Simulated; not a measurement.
**InH2F (SMILES [F][InH2]): the energy, rung by rung**

InH2F: 4 atoms, total charge 0, spin state singlet. SMILES: `[F][InH2]`. The coordinates come from a PBE0-D4/def2-TZVP relaxation.

```
atom    x (Å)    y (Å)    z (Å)
   F  -1.6318  -0.6294   0.1886
  In   0.1944   0.0523  -0.0263
   H   1.3043  -0.9651   0.7679
   H   0.1886   1.4819  -0.9504
```

Quantity: the energy change with the F1–In2 bond stretched from 1.961 to 2.942 Å, in eV. The values are calculated.

| level | kind | program | value (eV) | CPU time (all runs) |
| --- | --- | --- | --- | --- |
| HF/STO-3G (restricted) | Hartree–Fock | unnamed code | 5.28 | 0.8 s |
| SVWN5/STO-3G (restricted) | LDA | unnamed code | 4.35 | 2.2 s |
| revPBE/STO-3G (restricted) | GGA | unnamed code | 3.92 | 3.3 s |
| B3LYP/STO-3G (restricted) | global hybrid | unnamed code | 4.36 | 3.2 s |
| CAM-B3LYP/STO-3G (restricted) | range-separated hybrid | unnamed code | 4.67 | 3.7 s |
| wB97M-V/STO-3G (restricted) | range-separated hybrid | unnamed code | 4.69 | 37 s |
| B2PLYP/STO-3G (restricted) | double hybrid | unnamed code | 4.35 | 4.2 s |
| RPA@PBE/STO-3G (restricted) | RPA | unnamed code | 3.53 | 4.9 s |
| MP2/STO-3G (restricted) | perturbation theory | unnamed code | 4.35 | 1.1 s |
| CCSDT(Q)/STO-3G (restricted) | coupled cluster or CI | unnamed code | 3.30 | 1.7 s |

All-electron rows without a relativistic Hamiltonian named are non-relativistic. The first shape isn't each level's own minimum. The values span 3.30 to 5.28 eV. All rows use very small basis sets, so none should be taken for the real molecule's value. In the correlated wave-function rows the outer d shell of In is correlated, in sets not made for it. In so small a basis fixed costs decide the times, and correlated methods can beat functionals. CPU times are rough (shared hosts).

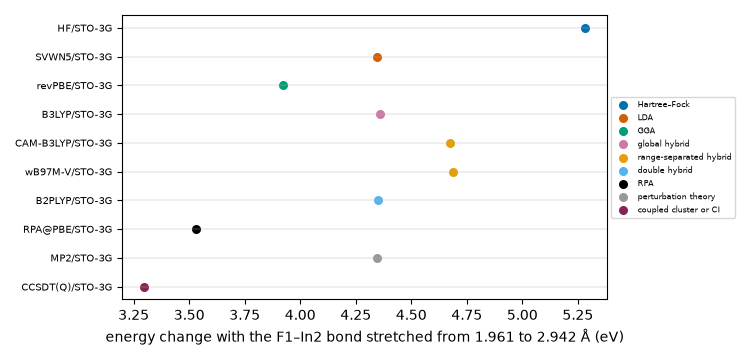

The values of the table, level by level.

Hardware used for the timed runs behind this: one thread of Arm Neoverse V2. The machines were shared, and the program was a development build.
